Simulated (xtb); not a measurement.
# One shape, several levels: C2H6Si (SMILES C1C[SiH2]1)

Aim: a comparison of 3 runs (GFN-FF, GFN2-xTB, GFN0-xTB) of C2H6Si. 

The calculation is run with xtb 6.7.1.

3 further runs of the same task are left out: 2 that didn't finish, 1 set aside as unsound or not needed.

## 1. Starting point

The species is C2H6Si (9 atoms), meant as a singlet with charge 0. As SMILES, `C1C[SiH2]1`. The shape was relaxed beforehand at GFN2-xTB.

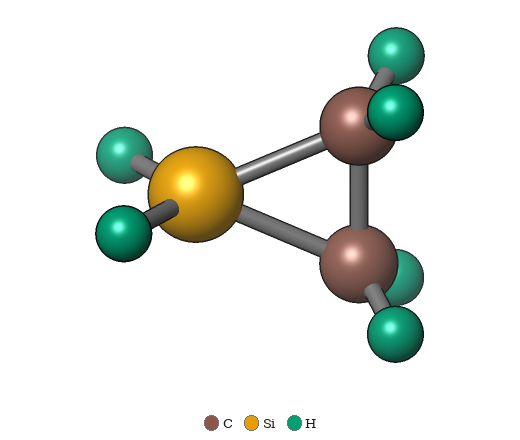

The structure, seen from a chosen angle (carbon brown, silicon amber, hydrogen teal).

## 2. Energy and gradient at GFN-FF (run 1)

input.xyz

```xyz
9

C     -0.247271    -0.165603    -0.907362
C      0.964564    -0.006892     0.021816
Si    -0.694807     0.158860     0.890743
H     -0.386184    -1.147308    -1.337773
H     -0.378011     0.610903    -1.647524
H      1.567811    -0.892719     0.162874
H      1.580344     0.864553    -0.151620
H     -1.152923     1.485439     1.258060
H     -1.165024    -0.953634     1.693685
```

Run with:

```console
$ xtb input.xyz --grad --gfnff -u 0 -P 1 > input.out
```

Standard output:

```text
* xtb version 6.7.1
[...]
         ::                     SUMMARY                     ::
         :::::::::::::::::::::::::::::::::::::::::::::::::::::
         :: total energy              -1.254043861898 Eh    ::
         :: gradient norm              0.036330954445 Eh/a0 ::
         ::.................................................::
         :: bond energy               -1.341971241717 Eh    ::
         :: angle energy               0.043423651700 Eh    ::
         :: torsion energy             0.001321422579 Eh    ::
         :: repulsion energy           0.049001486620 Eh    ::
         :: electrostat energy        -0.002352874652 Eh    ::
         :: dispersion energy         -0.003460286069 Eh    ::
         :: HB energy                  0.000000000000 Eh    ::
         :: XB energy                  0.000000000000 Eh    ::
         :: bonded atm energy         -0.000006020359 Eh    ::
         :: external energy            0.000000000000 Eh    ::
         :: add. restraining           0.000000000000 Eh    ::
         :: total charge               0.000000000000 e     ::
[...]
molecular dipole:
                 x           y           z       tot (Debye)
 q only:       -0.004       0.001       0.006       0.018
           -------------------------------------------------
          | TOTAL ENERGY               -1.254043861898 Eh   |
          | GRADIENT NORM               0.036330954445 Eh/α |
           -------------------------------------------------
########################################################################
[WARNING] Runtime exception occurred
-1- gfnff_setup: Could not read topology file.
########################################################################
[...]
```

Standard error:

```text
normal termination of xtb
```

Wall time 0.013 s (1 thread of Arm Neoverse V2, shared host).

## 3. Energy and gradient at GFN2-xTB (run 2)

start.xyz

```xyz
9

C     -0.247271    -0.165603    -0.907362
C      0.964564    -0.006892     0.021816
Si    -0.694807     0.158860     0.890743
H     -0.386184    -1.147308    -1.337773
H     -0.378011     0.610903    -1.647524
H      1.567811    -0.892719     0.162874
H      1.580344     0.864553    -0.151620
H     -1.152923     1.485439     1.258060
H     -1.165024    -0.953634     1.693685
```

Run with:

```console
$ xtb start.xyz --gfn 2 --grad --json | tee run.log
```

Standard output:

```text
* xtb version 6.7.1
[...]
          :  # basis functions                  24          :
[...]
          :  # electrons                        18          :
[...]
          :  Hamiltonian                  GFN2-xTB          :
[...]
          :  net charge                          0          :
          :  unpaired electrons                  0          :
[...]
   *** convergence criteria satisfied after 11 iterations ***
[...]
         ::                     SUMMARY                     ::
         :::::::::::::::::::::::::::::::::::::::::::::::::::::
         :: total energy              -9.004165929127 Eh    ::
         :: gradient norm              0.000876097179 Eh/a0 ::
         :: HOMO-LUMO gap              3.962443103426 eV    ::
         ::.................................................::
         :: SCC energy                -9.137084320583 Eh    ::
         :: -> isotropic ES            0.014696279475 Eh    ::
         :: -> anisotropic ES          0.002731292204 Eh    ::
         :: -> anisotropic XC          0.006418796291 Eh    ::
         :: -> dispersion             -0.003969435214 Eh    ::
         :: repulsion energy           0.132918391456 Eh    ::
         :: add. restraining           0.000000000000 Eh    ::
         :: total charge               0.000000000000 e     ::
         :::::::::::::::::::::::::::::::::::::::::::::::::::::
[...]
         9        2.0000           -0.3436079              -9.3500 (HOMO)
        10                         -0.1979908              -5.3876 (LUMO)
[...]
     #   Z          covCN         q      C6AA      α(0)
     1   6          3.703    -0.149    23.558     6.940
     2   6          3.703    -0.149    23.554     6.939
     3  14          3.598     0.399   100.666    19.272
     4   1          0.926     0.015     2.805     2.619
     5   1          0.926     0.015     2.807     2.620
     6   1          0.926     0.015     2.805     2.619
     7   1          0.926     0.015     2.806     2.620
     8   1          0.921    -0.081     4.931     3.473
     9   1          0.922    -0.081     4.932     3.473
[...]
molecular dipole:
                 x           y           z       tot (Debye)
 q only:       -0.304       0.071       0.386
   full:       -0.175       0.042       0.223       0.728
molecular quadrupole (traceless):
[...]
          | TOTAL ENERGY               -9.004165929127 Eh   |
          | GRADIENT NORM               0.000876097179 Eh/α |
          | HOMO-LUMO GAP               3.962443103426 eV   |
           -------------------------------------------------
[...]
```

Standard error:

```text
normal termination of xtb
```

Wall time 0.022 s (1 thread of Arm Neoverse V2, shared host).

## 4. Energy and forces at GFN0-xTB (run 3)

struc.xyz

```xyz
9
C2H6Si
C     -0.24727100    -0.16560300    -0.90736200
C      0.96456400    -0.00689200     0.02181600
Si    -0.69480700     0.15886000     0.89074300
H     -0.38618400    -1.14730800    -1.33777300
H     -0.37801100     0.61090300    -1.64752400
H      1.56781100    -0.89271900     0.16287400
H      1.58034400     0.86455300    -0.15162000
H     -1.15292300     1.48543900     1.25806000
H     -1.16502400    -0.95363400     1.69368500
```

Run with:

```console
$ xtb struc.xyz --grad -u 0 --gfn 0 | tee xtb.out
```

Standard output:

```text
* xtb version 6.7.1
[...]
          :  # basis functions                  30          :
[...]
          :  # electrons                        18          :
[...]
 Zeroth order Hamiltonian       ...        0 min,  0.000 sec ( 16.524%)
[...]
         ::                     SUMMARY                     ::
         :::::::::::::::::::::::::::::::::::::::::::::::::::::
         :: total energy              -9.330462651288 Eh    ::
         :: gradient norm              0.027912148673 Eh/a0 ::
         :: HOMO-LUMO gap              3.800318297679 eV    ::
         ::.................................................::
         :: H0 energy                 -9.427418827469 Eh    ::
         :: repulsion energy           0.144300259302 Eh    ::
         :: electrostat energy        -0.045660296452 Eh    ::
         :: -> Gsolv                   0.000000000000 Eh    ::
         ::    -> Gsasa                0.000000000000 Eh    ::
         ::    -> Gshift               0.000000000000 Eh    ::
         :: dispersion energy         -0.001683786669 Eh    ::
         :: short-range corr.          0.000000000000 Eh    ::
         :: add. restraining           0.000000000000 Eh    ::
         :: total charge               0.000000000000 e     ::
         :::::::::::::::::::::::::::::::::::::::::::::::::::::
[...]
         9        2.0000           -0.3875319             -10.5453 (HOMO)
        10                         -0.2478728              -6.7450 (LUMO)
[...]
     #   Z          covCN         q      C6AA      α(0)
     1   6          3.703    -0.373    32.059     8.190
     2   6          3.703    -0.373    32.066     8.191
     3  14          3.598     0.513   137.696    21.754
     4   1          0.926     0.122     1.598     1.977
     5   1          0.926     0.122     1.600     1.978
     6   1          0.926     0.122     1.599     1.977
     7   1          0.926     0.122     1.599     1.977
     8   1          0.921    -0.127     6.618     4.023
     9   1          0.922    -0.127     6.617     4.023
[...]
          | TOTAL ENERGY               -9.330462651288 Eh   |
          | GRADIENT NORM               0.027912148673 Eh/α |
          | HOMO-LUMO GAP               3.800318297679 eV   |
           -------------------------------------------------
[...]
```

Standard error:

```text
normal termination of xtb
```

It took 0.018 s on 1 thread of Arm Neoverse V2, shared host.

## 5. All runs side by side

```csv
run,level,energy (Eh),dipole moment (D),dispersion energy (kJ/mol),largest force (eV/Å),wall time
1,GFN-FF,-1.254044,0.02,-9.08,1.137,0.013 s
2,GFN2-xTB,-9.004166,0.73,-10.42,0.025,0.022 s
3,GFN0-xTB,-9.330463,1.71,-4.42,0.811,0.018 s
```

## 6. Outcome

| quantity | value |
| --- | --- |
| run 3: total energy | -9.33046 Eh |
| run 3: dipole moment | 1.71 D |
| run 3: HOMO energy | -10.55 eV |
| run 3: LUMO energy | -6.75 eV |
| run 3: HOMO–LUMO gap | 3.80 eV |
| run 3: dispersion energy | -4.42 kJ/mol |
| run 3: largest force on an atom | 0.811 eV/Å |
| run 3: mean polarisability (D4 model) | 54.1 bohr³ |

The dipole moment (its size) runs from 0.02 D (GFN-FF) to 1.71 D (GFN0-xTB). Force-field and semi-empirical energies have zeros of their own, so their totals don't compare. All runs together took 0.053 s, the longest 0.022 s.
